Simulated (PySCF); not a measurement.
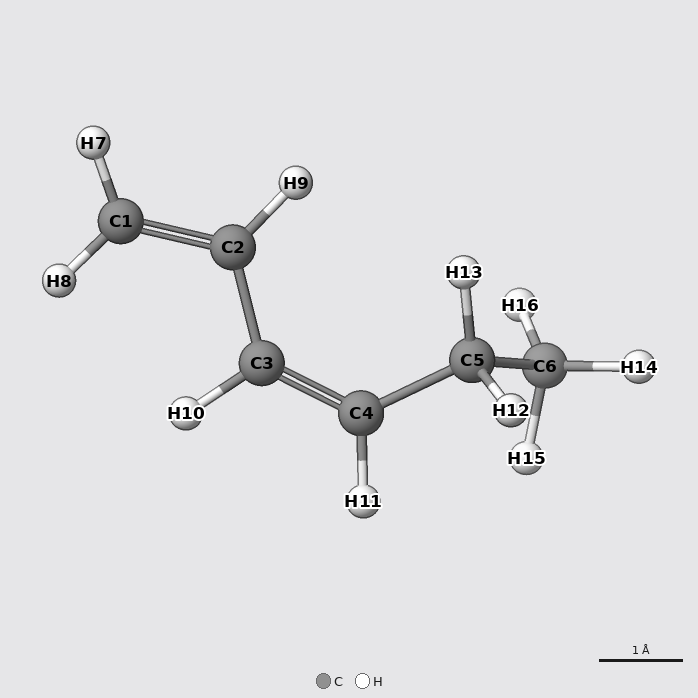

Geometry: a distorted geometry made from a computed GFN2-xTB structure, not a minimum.

How are the neighbours of atom 5 arranged?

C5 has 4 neighbours (C4 at 1.51, C6 at 1.52, H12 at 1.07, H13 at 1.17 Å); the arrangement is tetrahedral.

Describe the coordination of atom 4.

C4 has 3 neighbours (C3 at 1.36, C5 at 1.51, H11 at 1.08 Å); the arrangement is trigonal planar.

What is the geometry at C3?

C3 has 3 neighbours (C2 at 1.46, C4 at 1.36, H10 at 1.11 Å); the arrangement is trigonal planar.

Describe the coordination of atom 2.

C2 has 3 neighbours (C1 at 1.40, C3 at 1.46, H9 at 1.10 Å); the arrangement is trigonal planar.

What is the dihedral angle C1–C2–C3–C4?

179° in size, that is anti.

Timing: the PBE0/pcSseg-1 NMR shielding run behind this (16 atoms in its input) took 23 s on one thread (processor not recorded).
